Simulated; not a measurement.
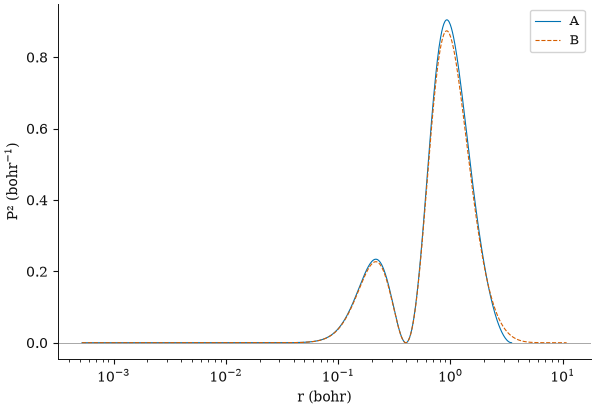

The curium ion Cm²⁺ in [Rn] 5f8 (high spin) was computed in two surroundings: the hard spherical wall at 12 bohr; the hard spherical wall at 3.5 bohr. All numbers are computed, not measured: scalar-relativistic Kohn-Sham, PBE, spin-polarised, spherical densities, finite nucleus (the in-house radial solver).

The plot shows P² of the 5f down orbital in both runs (large components where relativistic).

Q: Which curve belongs to which run?

Answer: A is the hard spherical wall at 3.5 bohr (⟨r⟩ = 1.23 bohr, eigenvalue −10.8 eV); B is the hard spherical wall at 12 bohr (⟨r⟩ = 1.31 bohr, eigenvalue −14.8 eV). The tighter surroundings squeeze the orbital.

Timing: of two timed runs behind this, the shorter took 0.42 s of wall time and the longer 0.44 s, on one thread (processor not recorded).
